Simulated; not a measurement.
# Work function of six layers of 2H-MoSSe

Six layers of 2H-MoSSe between vacuum on both sides (PBE-D3(BJ), 18 × 18 k-points in the plane). The curve is the electrostatic potential energy of an electron, averaged over planes parallel to the surface; zero is the Fermi level.

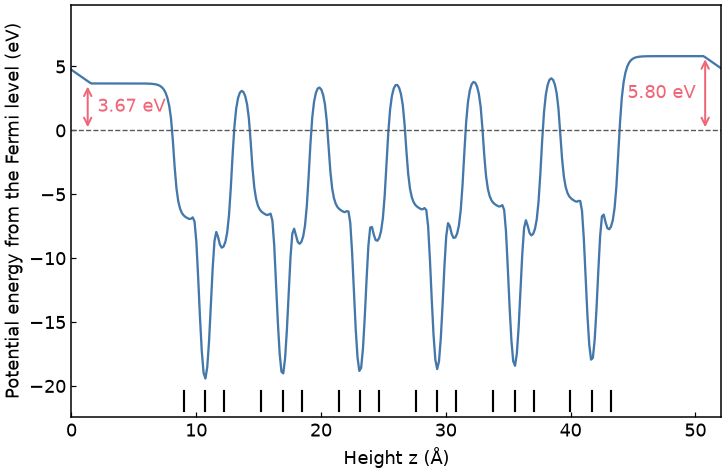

Away from the layers the potential is flat, and its height above the Fermi level is the work function: 5.80 eV on the upper face and 3.67 eV on the lower one. The difference of 2.13 eV is the step that the slab's dipole makes between its two sides. The kink at the cell's edge is the counter-step of the dipole correction. The ticks at the foot mark the 18 atomic layers, 34.2 Å from the first to the last. Near the atoms the curve depends on how their cores are smoothed; only its flat parts count here. Whether such a sheet can be made isn't tested here.

Values given without a source come from calculations.

The run (SCF, bands and DOS, PBE-D3(BJ), MoSeS, 18 atoms, k-mesh 18×18×1, cutoff 420 eV) took 7 min on 4 threads of Arm Neoverse N1, shared host.
